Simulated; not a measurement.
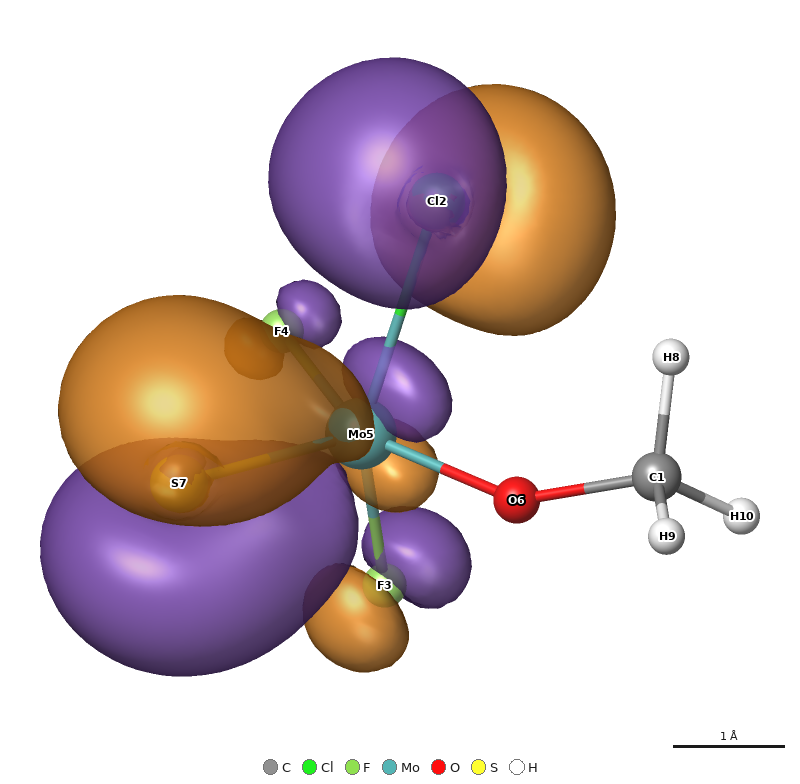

CH₃ClF₂MoOS (SMILES C[O][Mo]([F])([F])(=[S])[Cl]). The HOMO−1 at ±0.08 Å⁻³ᐟ² (orange and purple are the two phases), seen at a tilt.

Geometry: PBE0-D4/def2-SVP; core potentials replace the inner electrons of Mo.

The calculation used an electronic-structure code, isolated molecule in a Gaussian basis; Kohn-Sham density functional theory, functional PBE0.

Input

```
crystal:
  periodic: [false, false, false]
  atoms:
    - {symbol: C, position_ang: [0.402310, -1.869109, 0.103637]}
    - {symbol: Cl, position_ang: [1.895961, 1.026762, -0.373540]}
    - {symbol: F, position_ang: [-2.085853, 0.869004, -0.730915]}
    - {symbol: F, position_ang: [-0.309443, 2.570987, -1.147257]}
    - {symbol: Mo, position_ang: [-0.396845, 1.115947, -0.017857]}
    - {symbol: O, position_ang: [-0.252262, -0.662633, 0.313400]}
    - {symbol: S, position_ang: [-0.627066, 1.965040, 1.864756]}
    - {symbol: H, position_ang: [1.460836, -1.653786, -0.132435]}
    - {symbol: H, position_ang: [0.341363, -2.477196, 1.019235]}
    - {symbol: H, position_ang: [-0.058673, -2.414137, -0.735296]}
basis:
  gaussian:
    orbitals: def2-SVPD
hamiltonian:
  xc: {name: PBE0}
output: {forces: true, orbitals: {seedname: orbitals}}
```

Command:

```sh
dft run input.yaml --threads 2 --pin off --max-ram 6090MiB --events-out events.jsonl --progress --plain --runs-dir runs
```

Question: What is the character of this orbital?

Answer: Its weight (Hirshfeld) is mainly on Cl2 (about 45 %), S7 (about 40 %) and Mo5 (about 10 %); largely a combination of lone pairs on Cl2 and S7. Its energy is −8.80 eV.

Cost: the run behind this (10 atoms in its input) needed 12 s of wall time on 2 threads of Intel Xeon Platinum 8488C (Sapphire Rapids). The host was shared with other jobs. The program was a development build.
